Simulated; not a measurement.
## HBr: geometry relaxation

- system: HBr, SMILES Br
- method: B3LYP/6-31G*, RKS

The geometry comes from this level: PBE0-D4/def2-TZVP. Figures and captions count atoms from 1; the log counts them from 0 in places.

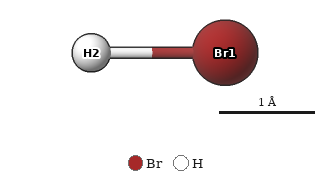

Figure 1. The input geometry (ball-and-stick view, seen on its broad side; atoms are numbered from 1 in the order of the input). Bond lengths as drawn: Br–H 1.42 Å.

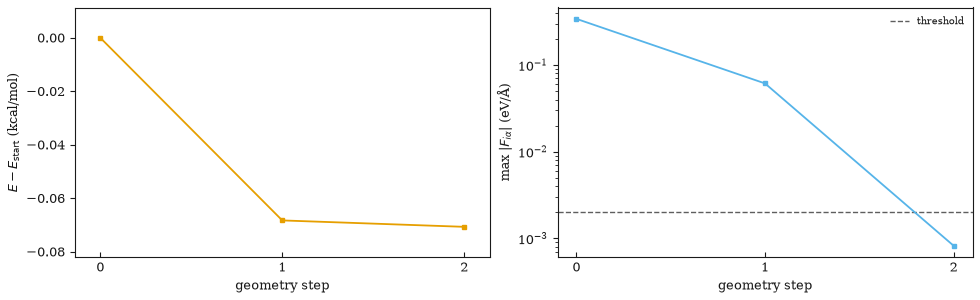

Figure 2. Progress of the relaxation, step by step (the first geometry is step 0 here and step 1 in the log). After 2 geometry steps the energy has fallen by 0.07 kcal/mol. Largest force component: 0.34 eV/Å at the start, 0.00082 eV/Å at the end. The largest moves after the best rigid fit, 0.008 Å, are those of Br1 and H2. By element the largest moves are Br 0.008 Å, H 0.008 Å. Among the contacts that change: Br1–H2 1.420 → 1.436 Å. (Atoms are counted from 1 in the order of the input.)

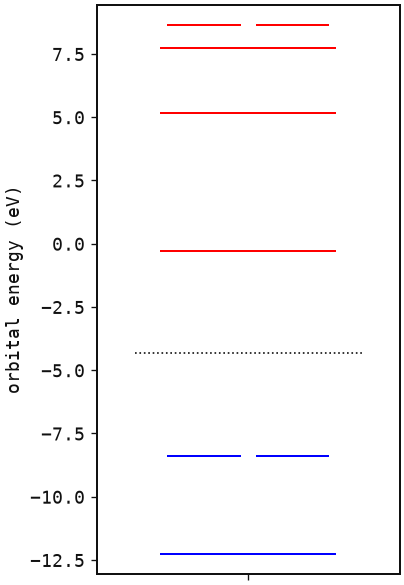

Figure 3. Orbital energies near the frontier; the dotted line parts filled from empty levels, and levels within 0.02 eV of each other stand side by side. Highest filled −8.38 eV, lowest empty −0.28 eV, 8.10 eV apart.

The input that produced these results follows, with the program's output.

The input
```yaml
crystal:
  periodic: [false, false, false]
  atoms:
    - {symbol: Br, position_ang: [-0.603220, 0.217960, -0.305050]}
    - {symbol: H, position_ang: [0.603220, -0.217960, 0.305050]}
basis:
  gaussian: {orbitals: "6-31G*"}
magnetization: {spin_polarized: false, initial_magnetization: 0}
hamiltonian: {xc: {name: B3LYP}}
relax: {f_tol: 0.002}
output: {orbitals: {seedname: orbitals}}
```

Launch command:
```bash
dft run in.yaml --threads 1 --pin off --max-ram 3480MiB --events-out events.jsonl --progress --plain --runs-dir runs
```

The program's output
```
The last accepted step is kept in runs//last_step.txt (removed where the run ends without a failure and the disk answers)
Functional definition: B3LYP
  name "B3LYP"
  parameter a0 = 0.2
  parameter ax = 0.72
  parameter ac = 0.81
  exchange = (1 - a0 - ax)*slater_x + ax*b88_x + a0*exact_x
  correlation = (1 - ac)*vwn_rpa_c + ac*lyp_c
379 factors; integrals over basis functions are off by at most 7.9e-4 eV
mean field evaluation 1: about -70055.0660 eV, gradient 7.0e0 eV
mean field evaluation 2: about -70055.1180 eV, gradient 5.6e0 eV
mean field evaluation 4: about -70055.2163 eV, gradient 5.4e-2 eV
mean field evaluation 8: about -70055.2162 eV, gradient 6.4e-3 eV
mean field -70055.21620833 eV, -2574.4817105252 hartree, gradient 3.2e-5 eV, S^2 0.000000; 0 other end points of the search recorded, 0 dependent functions left out
the calculation of the forces begins
reference -70055.21635446 eV, -2574.4817158952 hartree; 18, 18 occupied and 19, 19 virtual orbitals, 379 factors
relax step   1: F+E_penalty+E_count = -70055.21620833 eV  Δ(F+E_penalty+E_count) = +0.000e0 eV  max|allowed force component| = 3.410e-1 eV/Å  Δτ_max = 0.0000 Å  (22 SCF iters, accepted)
these checks for a lower state are left out or cut short: starts, cluster_reference, orbital_swaps, neighbouring_geometries, increment
379 factors; integrals over basis functions are off by at most 8.0e-4 eV
mean field evaluation 16: about -70055.2192 eV, gradient 2.8e-2 eV
mean field -70055.21917024 eV, -2574.4818193734 hartree, gradient 9.4e-6 eV, S^2 0.000000; 0 other end points of the search recorded, 0 dependent functions left out
the calculation of the forces begins
reference -70055.21931639 eV, -2574.4818247444 hartree; 18, 18 occupied and 19, 19 virtual orbitals, 379 factors
relax step   2: F+E_penalty+E_count = -70055.21917024 eV  Δ(F+E_penalty+E_count) = -2.962e-3 eV  max|allowed force component| = 6.136e-2 eV/Å  Δτ_max = 0.0063 Å  (23 SCF iters, accepted)
these checks for a lower state are left out or cut short: starts, cluster_reference, orbital_swaps, neighbouring_geometries, increment
379 factors; integrals over basis functions are off by at most 8.1e-4 eV
mean field -70055.21927385 eV, -2574.4818231811 hartree, gradient 2.6e-5 eV, S^2 0.000000; 0 other end points of the search recorded, 0 dependent functions left out
the calculation of the forces begins
reference -70055.21942002 eV, -2574.4818285523 hartree; 18, 18 occupied and 19, 19 virtual orbitals, 379 factors
relax step   3: F+E_penalty+E_count = -70055.21927385 eV  Δ(F+E_penalty+E_count) = -1.036e-4 eV  max|allowed force component| = 8.237e-4 eV/Å  Δτ_max = 0.0014 Å  (17 SCF iters, accepted)
379 factors; integrals over basis functions are off by at most 8.1e-4 eV
mean field evaluation 32: about -70055.2193 eV, gradient 6.1e-2 eV
mean field -70055.21927385 eV, -2574.4818231811 hartree, gradient 2.6e-5 eV, S^2 0.000000; 1 other end points of the search recorded, 0 dependent functions left out
the calculation of the forces begins
reference -70055.21942002 eV, -2574.4818285523 hartree; 18, 18 occupied and 19, 19 virtual orbitals, 379 factors
Total energy: -70055.21942002 eV, -2574.4818285523 hartree
Atom 0 at    -0.609775     0.220328    -0.308365 Å, force    -0.000824     0.000298    -0.000417 eV/Å
Atom 1 at     0.609775    -0.220328     0.308365 Å, force     0.000824    -0.000298     0.000417 eV/Å
Dipole moment:     0.195846    -0.070765     0.099040 e Å
```

Trajectory as extended XYZ (Å, eV, eV/Å), 3 frames, from step=1 to step=3
```
2
Properties=species:S:1:pos:R:3:forces:R:3 step=1 energy=-70055.21621
Br   -0.6032    0.2180   -0.3050   -0.3410   0.1232  -0.1724
H     0.6032   -0.2180    0.3050    0.3410  -0.1232   0.1724
2
Properties=species:S:1:pos:R:3:forces:R:3 step=2 energy=-70055.21917
Br   -0.6086    0.2199   -0.3078   -0.0614   0.0222  -0.0310
H     0.6086   -0.2199    0.3078    0.0614  -0.0222   0.0310
2
Properties=species:S:1:pos:R:3:forces:R:3 step=3 energy=-70055.21927
Br   -0.6098    0.2203   -0.3084   -0.0008   0.0003  -0.0004
H     0.6098   -0.2203    0.3084    0.0008  -0.0003   0.0004
```

Summary

| quantity | value |
| --- | --- |
| outcome | converged |
| total energy | −2574.481829 hartree |
| basis functions | 37 |
| largest force | 0.001 eV/Å |
| SCF solution under orbital rotations | stable |
| HOMO | −8.38 eV |
| LUMO | −0.28 eV |
| dipole moment | 1.11 D |
| hardware | 1 thread of Arm Neoverse V1, 24 GiB of memory available, shared host |
| wall time | 2.6 s |
| peak memory | 0.082 GiB |
